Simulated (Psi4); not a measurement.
# Interaction calculation of C2H5NOSSi (part 1 of 2)

- system: C2H5NOSSi, SMILES [C-]#[N+]C.O[Si]S
- method: HF/6-31G*, RHF (Psi4 1.11)

The geometry comes from this level: GFN2-xTB.

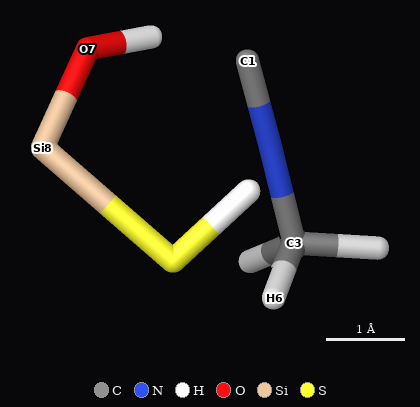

Fig. 1: The input geometry (stick view, seen at a tilt; atoms are numbered from 1 in the order of the input).

Input (job.dat):
```
memory 1600 mb

molecule m {
  0 1
  C      0.070390    -1.326720     0.923770
  N     -0.747920    -0.983050     0.175080
  C     -1.704040    -0.522900    -0.724760
  H     -2.698000    -0.614010    -0.283250
  H     -1.651880    -1.111320    -1.642620
  H     -1.494620     0.526890    -0.950360
  --
  0 1
  O      2.419770    -0.230150     0.691080
  Si     2.644540     1.135410    -0.102700
  S      0.602730     2.015240    -0.202100
  H      1.619800    -0.718710     0.972000
  H      0.140390     1.437870     0.900880
  symmetry c1
  no_reorient
  no_com
}


energy("hf/6-31G*", bsse_type=['cp', 'nocp'])
```

Launch command:
```bash
psi4 job.dat job.out -n 1
```

Log:
```
Psi4 1.11 release

  //>>>>>>>>>>>>>>>>>>>>>>>>>>>>>>>>>>>//
  //   ManyBody Setup: N-Body Levels 2 //
  //<<<<<<<<<<<<<<<<<<<<<<<<<<<<<<<<<<<//

    Model chemistry "(auto)" (§A):          5
        Number of 1-body computations:      4 (nocp: 2, cp: 2, vmfc_compute: 0)
        Number of 2-body computations:      1 (nocp: 1, cp: 1, vmfc_compute: 0)

    -----------------------------------------------------------------------
                               Psi4 1.11 release

    h
    h
    h

    -----------------------------------------------------------------------

    Memory:     1.5 GiB
    Threads:    1
                ecpint, einsums, f̶o̶r̶t̶e̶, gauxc, gcp, g̶d̶m̶a̶, geometric, g̶p̶u̶_̶d̶f̶c̶c̶,
                i̶n̶t̶e̶g̶r̶a̶t̶o̶r̶x̶x̶, i̶p̶i̶, libefp, m̶d̶i̶, m̶p̶2̶d̶, m̶r̶c̶c̶, ooo,
                o̶p̶e̶n̶f̶e̶r̶m̶i̶o̶n̶p̶s̶i̶4̶, pcmsolver, p̶s̶i̶4̶f̶o̶c̶k̶c̶i̶, p̶s̶i̶x̶a̶s̶,
                p̶y̶e̶i̶n̶s̶u̶m̶s̶, r̶e̶s̶p̶, s̶i̶m̶i̶n̶t̶, s̶n̶s̶m̶p̶2̶,
                v̶2̶r̶d̶m̶_̶c̶a̶s̶s̶c̶f̶

   => Loading Basis Set <=

    Name: 6-31G*
    Role: ORBITAL
    Keyword: BASIS

         ---------------------------------------------------------
                                   SCF
                              RHF Reference
                        1 Threads,   1525 MiB Core
         ---------------------------------------------------------

  ==> Geometry <==

    Molecular point group: c1
    Full point group: C1

    Geometry (in Bohr), charge = 0, multiplicity = 1:

       Center              X                  Y                   Z               Mass
    ------------   -----------------  -----------------  -----------------  -----------------
         C            0.133017821971    -2.507137445167     1.745672302914    12.000000000000
         N           -1.413363963752    -1.857695267631     0.330853250045    14.003074004430
         C           -3.220168906825    -0.988137791002    -1.369597906687    12.000000000000
         H           -5.098481086485    -1.160310738292    -0.535264925036     1.007825032230
         H           -3.121600792121    -2.100090437744    -3.104101928199     1.007825032230
         H           -2.824422461632     0.995677798243    -1.795920120590     1.007825032230

  Running in c1 symmetry.

  Rotational constants: A =      0.39596  B =      0.22588  C =      0.14788 [cm^-1]
  Rotational constants: A =  11870.49901  B =   6771.72960  C =   4433.46100 [MHz]
  Nuclear repulsion =   60.741717576543330

  Charge       = 0
  Multiplicity = 1
  Electrons    = 22
  Nalpha       = 11
  Nbeta        = 11

  ==> Algorithm <==

  SCF Algorithm Type is DF.
  DIIS enabled.
  MOM disabled.
  Fractional occupation disabled.
  Guess Type is SAD.
  Energy threshold   = 1.00e-06
  Density threshold  = 1.00e-06
  Integral threshold = 1.00e-12

  ==> Primary Basis <==

  Basis Set: 6-31G*
    Blend: 6-31G*
    Number of shells: 24
    Number of basis functions: 51
    Number of Cartesian functions: 51
    Spherical Harmonics?: false
    Max angular momentum: 2

   => Loading Basis Set <=

    Name: (6-31G* AUX)
    Role: JKFIT
    Keyword: DF_BASIS_SCF

  ==> Integral Setup <==

  DFHelper Memory: AOs need 0.008 GiB; user supplied 1.118 GiB.
  SCF_SUBTYPE=INCORE selected. In-core MEM_DF algorithm will be used.
  Using in-core AOs.

  ==> MemDFJK: Density-Fitted J/K Matrices <==

    J tasked:                   Yes
    K tasked:                   Yes
    wK tasked:                   No
    Memory [MiB]:              1144
    Algorithm:                 Core
    Schwarz Cutoff:           1E-12
    Mask sparsity (%):       0.0769
    Fitting Condition:        1E-10

   => Auxiliary Basis Set <=

  Basis Set: (6-31G* AUX)
    Blend: CC-PVDZ-JKFIT
    Number of shells: 99
    Number of basis functions: 318
    Number of Cartesian functions: 318
    Spherical Harmonics?: false
    Max angular momentum: 3

  Minimum eigenvalue in the overlap matrix is 4.6471297623E-03.
  Reciprocal condition number of the overlap matrix is 7.2734732832E-04.
    Using symmetric orthogonalization.

  ==> Pre-Iterations <==

  SCF Guess: Superposition of Atomic Densities via on-the-fly atomic UHF (no occupation information).

   -------------------------
    Irrep   Nso     Nmo
   -------------------------
     A         51      51
   -------------------------
    Total      51      51
   -------------------------

  ==> Iterations <==

                           Total Energy        Delta E     RMS |[F,P]|

   @DF-RHF iter SAD:  -131.04502367497949   -1.31045e+02   0.00000e+00
   @DF-RHF iter   1:  -131.85540488033865   -8.10381e-01   4.28478e-03 DIIS/ADIIS
   @DF-RHF iter   2:  -131.89010364009292   -3.46988e-02   1.15039e-03 DIIS/ADIIS
   @DF-RHF iter   3:  -131.89261374789672   -2.51011e-03   3.39712e-04 DIIS/ADIIS
   @DF-RHF iter   4:  -131.89290709003086   -2.93342e-04   1.01965e-04 DIIS/ADIIS
   @DF-RHF iter   5:  -131.89292256622187   -1.54762e-05   5.30208e-05 DIIS
   @DF-RHF iter   6:  -131.89292621226619   -3.64604e-06   6.90161e-06 DIIS
   @DF-RHF iter   7:  -131.89292631757732   -1.05311e-07   2.83514e-06 DIIS
   @DF-RHF iter   8:  -131.89292633041168   -1.28344e-08   3.80316e-07 DIIS
  Energy and wave function converged.

  ==> Post-Iterations <==

    Orbital Energies [Eh]
    ---------------------

    Doubly Occupied:

       1A    -15.596406     2A    -11.298091     3A    -11.263565
       4A     -1.274270     5A     -1.029319     6A     -0.738326
       7A     -0.644284     8A     -0.643770     9A     -0.466174
      10A     -0.465724    11A     -0.463008

    Virtual:

      12A      0.205139    13A      0.205936    14A      0.234526
      15A      0.321016    16A      0.321140    17A      0.349940
      18A      0.501878    19A      0.642340    20A      0.711232
      21A      0.711827    22A      0.837870    23A      0.847051
      24A      0.849553    25A      1.074348    26A      1.075178
      27A      1.127996    28A      1.131966    29A      1.138209
      30A      1.167590    31A      1.346301    32A      1.594810
      33A      1.685061    34A      1.687777    35A      1.788685
      36A      1.789073    37A      1.848972    38A      2.202484
      39A      2.215310    40A      2.271305    41A      2.293005
      42A      2.429645    43A      2.546163    44A      2.551178
      45A      2.881977    46A      3.143778    47A      3.144370
      48A      3.678809    49A      4.355696    50A      4.522044
      51A      4.933767

    Final Occupation by Irrep:
              A
    DOCC [    11 ]
    NA   [    11 ]
    NB   [    11 ]

  @DF-RHF Final Energy:  -131.89292633041168

   => Energetics <=

    Nuclear Repulsion Energy =             60.7417175765433299
    One-Electron Energy =                -297.5034040541117406
    Two-Electron Energy =                 104.8687601471567348
    Total Energy =                       -131.8929263304116830

Computation Completed

Properties will be evaluated at   0.000000,   0.000000,   0.000000 [a0]

Properties computed using the SCF density matrix

 Multipole Moments:

 ------------------------------------------------------------------------------------
     Multipole            Electronic (a.u.)      Nuclear  (a.u.)        Total (a.u.)
 ------------------------------------------------------------------------------------

 L = 1.  Multiply by 2.5417464519 to convert [e a0] to [Debye]
 Dipole X            :         38.5463976          -39.4609586           -0.9145610
 Dipole Y            :         36.6667577          -36.2402417            0.4265160
 Dipole Z            :          0.0076095           -0.8628678           -0.8552584
 Magnitude           :                                                    1.3228018

 ------------------------------------------------------------------------------------

	total time  =          1 seconds =       0.02 minutes

    Psi4 run time: 0:00:00.76

    -----------------------------------------------------------------------
                               Psi4 1.11 release

    h
    h
    h

    -----------------------------------------------------------------------

    Memory:     1.5 GiB
    Threads:    1
                ecpint, einsums, f̶o̶r̶t̶e̶, gauxc, gcp, g̶d̶m̶a̶, geometric, g̶p̶u̶_̶d̶f̶c̶c̶,
                i̶n̶t̶e̶g̶r̶a̶t̶o̶r̶x̶x̶, i̶p̶i̶, libefp, m̶d̶i̶, m̶p̶2̶d̶, m̶r̶c̶c̶, ooo,
                o̶p̶e̶n̶f̶e̶r̶m̶i̶o̶n̶p̶s̶i̶4̶, pcmsolver, p̶s̶i̶4̶f̶o̶c̶k̶c̶i̶, p̶s̶i̶x̶a̶s̶,
                p̶y̶e̶i̶n̶s̶u̶m̶s̶, r̶e̶s̶p̶, s̶i̶m̶i̶n̶t̶, s̶n̶s̶m̶p̶2̶,
                v̶2̶r̶d̶m̶_̶c̶a̶s̶s̶c̶f̶

  ==> Geometry <==

    Molecular point group: c1
    Full point group: C1

    Geometry (in Bohr), charge = 0, multiplicity = 1:

       Center              X                  Y                   Z               Mass
    ------------   -----------------  -----------------  -----------------  -----------------
         O            4.572702586599    -0.434920467774     1.305951930781    15.994914619570
         SI           4.997456327818     2.145613940106    -0.194074873084    27.976926534650
         S            1.138994627597     3.808251677068    -0.381913649955    31.972071174400
         H            3.060978378017    -1.358165063628     1.836813793945     1.007825032230
         H            0.265298650753     2.717180504012     1.702416471902     1.007825032230

  Running in c1 symmetry.

  Rotational constants: A =      0.14532  B =      0.04519  C =      0.03520 [cm^-1]
  Rotational constants: A =   4356.72254  B =   1354.84912  C =   1055.25332 [MHz]
  Nuclear repulsion =  133.752910601335060

  Charge       = 0
  Multiplicity = 1
  Electrons    = 40
  Nalpha       = 20
  Nbeta        = 20

  ==> Primary Basis <==

  Basis Set: 6-31G*
    Blend: 6-31G*
    Number of shells: 26
    Number of basis functions: 57
    Number of Cartesian functions: 57
    Spherical Harmonics?: false
    Max angular momentum: 2

  ==> Integral Setup <==

  DFHelper Memory: AOs need 0.011 GiB; user supplied 1.118 GiB.
  SCF_SUBTYPE=INCORE selected. In-core MEM_DF algorithm will be used.
  Using in-core AOs.

  ==> MemDFJK: Density-Fitted J/K Matrices <==

    J tasked:                   Yes
    K tasked:                   Yes
    wK tasked:                   No
    Memory [MiB]:              1144
    Algorithm:                 Core
    Schwarz Cutoff:           1E-12
    Mask sparsity (%):       0.9234
    Fitting Condition:        1E-10

   => Auxiliary Basis Set <=

  Basis Set: (6-31G* AUX)
    Blend: CC-PVDZ-JKFIT
    Number of shells: 114
    Number of basis functions: 391
    Number of Cartesian functions: 391
    Spherical Harmonics?: false
    Max angular momentum: 3

  Minimum eigenvalue in the overlap matrix is 9.3609570236E-03.
  Reciprocal condition number of the overlap matrix is 1.6881035199E-03.
    Using symmetric orthogonalization.

  ==> Pre-Iterations <==

  SCF Guess: Superposition of Atomic Densities via on-the-fly atomic UHF (no occupation information).

   -------------------------
    Irrep   Nso     Nmo
   -------------------------
     A         57      57
   -------------------------
    Total      57      57
   -------------------------

  ==> Iterations <==

                           Total Energy        Delta E     RMS |[F,P]|

   @DF-RHF iter SAD:  -761.72321109529901   -7.61723e+02   0.00000e+00
   @DF-RHF iter   1:  -762.39086683114795   -6.67656e-01   7.46709e-03 DIIS/ADIIS
   @DF-RHF iter   2:  -762.45695941045847   -6.60926e-02   4.46966e-03 DIIS/ADIIS
   @DF-RHF iter   3:  -762.48001074099943   -2.30513e-02   6.60801e-04 DIIS/ADIIS
   @DF-RHF iter   4:  -762.48103061654979   -1.01988e-03   1.78326e-04 DIIS/ADIIS
   @DF-RHF iter   5:  -762.48114549545255   -1.14879e-04   4.21623e-05 DIIS
   @DF-RHF iter   6:  -762.48115591945884   -1.04240e-05   1.46192e-05 DIIS
   @DF-RHF iter   7:  -762.48115749347926   -1.57402e-06   4.60051e-06 DIIS
   @DF-RHF iter   8:  -762.48115769922333   -2.05744e-07   1.03112e-06 DIIS
   @DF-RHF iter   9:  -762.48115770748200   -8.25867e-09   2.80143e-07 DIIS
  Energy and wave function converged.

  ==> Post-Iterations <==

    Final Occupation by Irrep:
              A
    DOCC [    20 ]
    NA   [    20 ]
    NB   [    20 ]

  @DF-RHF Final Energy:  -762.48115770748200

   => Energetics <=

    Nuclear Repulsion Energy =            133.7529106013350599
    One-Electron Energy =               -1321.9527464266043353
    Two-Electron Energy =                 425.7186781177873058
    Total Energy =                       -762.4811577074819979

Computation Completed

Properties will be evaluated at   0.000000,   0.000000,   0.000000 [a0]

Properties computed using the SCF density matrix

 Multipole Moments:

 ------------------------------------------------------------------------------------
     Multipole            Electronic (a.u.)      Nuclear  (a.u.)        Total (a.u.)
 ------------------------------------------------------------------------------------

 L = 1.  Multiply by 2.5417464519 to convert [e a0] to [Debye]
 Dipole X            :       -128.2943959          128.0962004           -0.1981956
 Dipole Y            :        -89.6597436           88.8502737           -0.8094699
 Dipole Z            :         -4.5717018            5.1591791            0.5874773
 Magnitude           :                                                    1.0196336

 ------------------------------------------------------------------------------------

	total time  =          0 seconds =       0.00 minutes

    Psi4 run time: 0:00:00.48

    -----------------------------------------------------------------------
                               Psi4 1.11 release

    h
    h
    h

    -----------------------------------------------------------------------

    Memory:     1.5 GiB
    Threads:    1
                ecpint, einsums, f̶o̶r̶t̶e̶, gauxc, gcp, g̶d̶m̶a̶, geometric, g̶p̶u̶_̶d̶f̶c̶c̶,
                i̶n̶t̶e̶g̶r̶a̶t̶o̶r̶x̶x̶, i̶p̶i̶, libefp, m̶d̶i̶, m̶p̶2̶d̶, m̶r̶c̶c̶, ooo,
                o̶p̶e̶n̶f̶e̶r̶m̶i̶o̶n̶p̶s̶i̶4̶, pcmsolver, p̶s̶i̶4̶f̶o̶c̶k̶c̶i̶, p̶s̶i̶x̶a̶s̶,
                p̶y̶e̶i̶n̶s̶u̶m̶s̶, r̶e̶s̶p̶, s̶i̶m̶i̶n̶t̶, s̶n̶s̶m̶p̶2̶,
                v̶2̶r̶d̶m̶_̶c̶a̶s̶s̶c̶f̶

  ==> Geometry <==

    Molecular point group: c1
    Full point group: C1

    Geometry (in Bohr), charge = 0, multiplicity = 1:
```

Cost: the Psi4 run behind this (11 atoms in its input) took 7.8 s on one thread of Intel Xeon at 2.6 GHz (Ice Lake). The host was shared with other jobs, which can slow a run.
